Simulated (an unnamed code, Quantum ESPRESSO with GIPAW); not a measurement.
# ²⁹Si NMR of Ca₂Si₉O₂₀ glass, atom by atom

Silicate glass of composition Ca₂Si₉O₂₀, as a cell of 31 atoms that classical molecular dynamics quenched from the melt and PBE relaxed. Each point is one Si atom, with its shielding from a GIPAW calculation (PBE, Quantum ESPRESSO), turned into a shift against tetramethylsilane by a line through measured crystals, and the mean angle at its bridging oxygens. Qⁿ stands for a tetrahedron with n bridging oxygens.

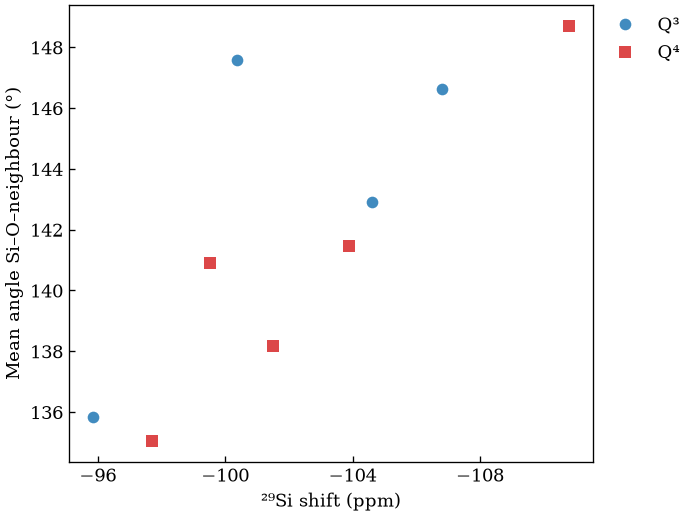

Q³ averages −101.9 ppm and Q⁴ −102.7 ppm. They overlap on this axis, so a line's position alone doesn't always tell them apart. Within each kind the shift falls as the angle opens, by 0.80 ppm a degree (correlation −0.83). The cell is small and was quenched fast, so it shows how the kinds of atom differ, not how many of each a real glass holds.

Measured cost of this study's runs, whether or not they are used above (PBE, Ca2Si9O20, 31 atoms, k-mesh 2×2×2), on shared hosts:

| program | run | cutoff | hardware | wall time |
| --- | --- | --- | --- | --- |
| unnamed code | cell relaxation | 420 eV | 8 threads of Arm Neoverse V2 | 46 s |
| unnamed code | SCF and fields at the nuclei | 420 eV | 8 threads of Arm Neoverse V2 | 6.3 s |

Each time is that of one step. Some steps read the files of earlier runs, which need not all be listed here.

[This study's Quantum ESPRESSO runs used a patched development version (8.0dev).]
